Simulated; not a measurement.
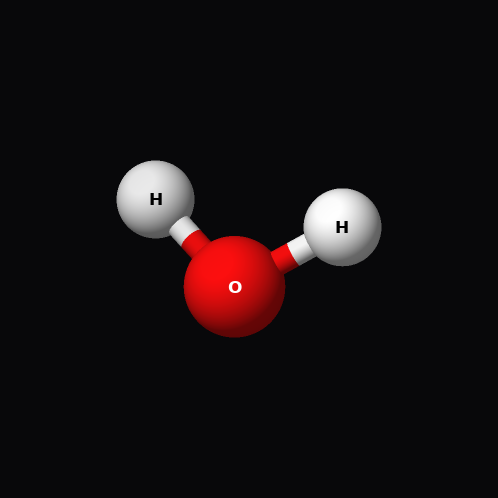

Every bond is drawn as one stick, whatever its order.

The geometry was computed by an optimisation with PBE0-D4/def2-TZVP.

Count the atoms of each element.

Answer. H₂O, 3 atoms: 2 hydrogen and 1 oxygen.

How many bonds of each kind are drawn?

Answer. 2 O–H. Sticks follow a distance rule.

Which point group does it belong to?

Answer. C2v.

Run time: the PBE0-D4/def2-TZVP relaxation behind this (3 atoms in its input) took 0.55 s of wall time on 4 threads (processor not recorded). The program was a development build.
